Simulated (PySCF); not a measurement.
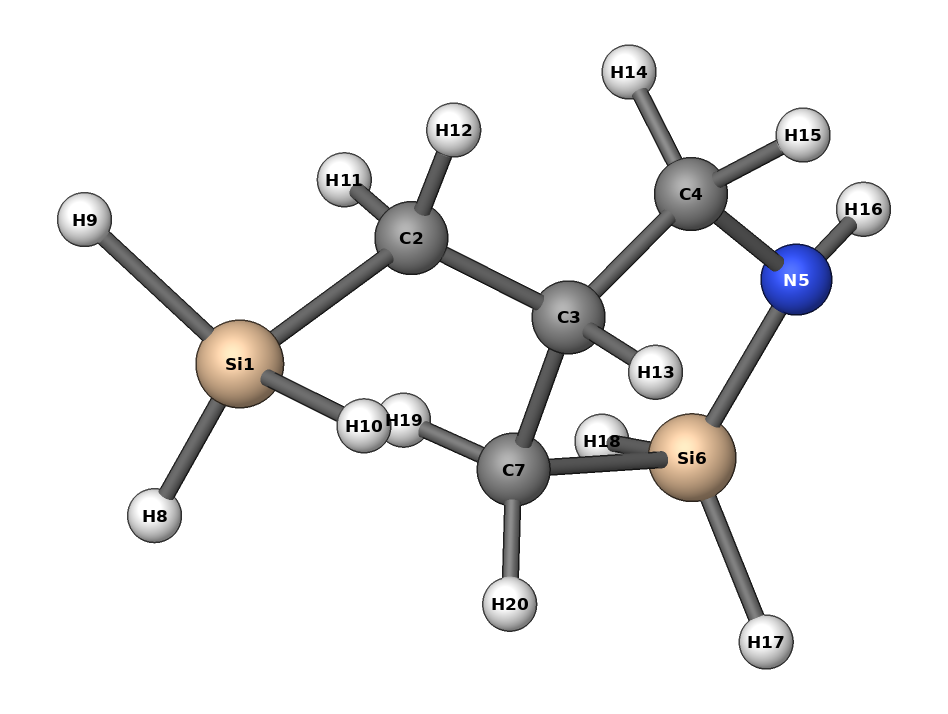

The questions are on isotropic NMR shieldings of the Si atoms. Geometry: a frame of a GFN2-xTB molecular-dynamics simulation, not a minimum. Method: GIAO PBE0/pcSseg-1 NMR shielding, non-relativistic, gas phase (PySCF 2.14.0).

List the isotropic NMR shieldings of the Si atoms.

```tsv
atom	σ (ppm)
Si1	408.3
Si6	369.6
```

Run time: the PBE0/pcSseg-1 NMR shielding run behind this (20 atoms in its input) took 73 s of wall time on one thread (processor not recorded).
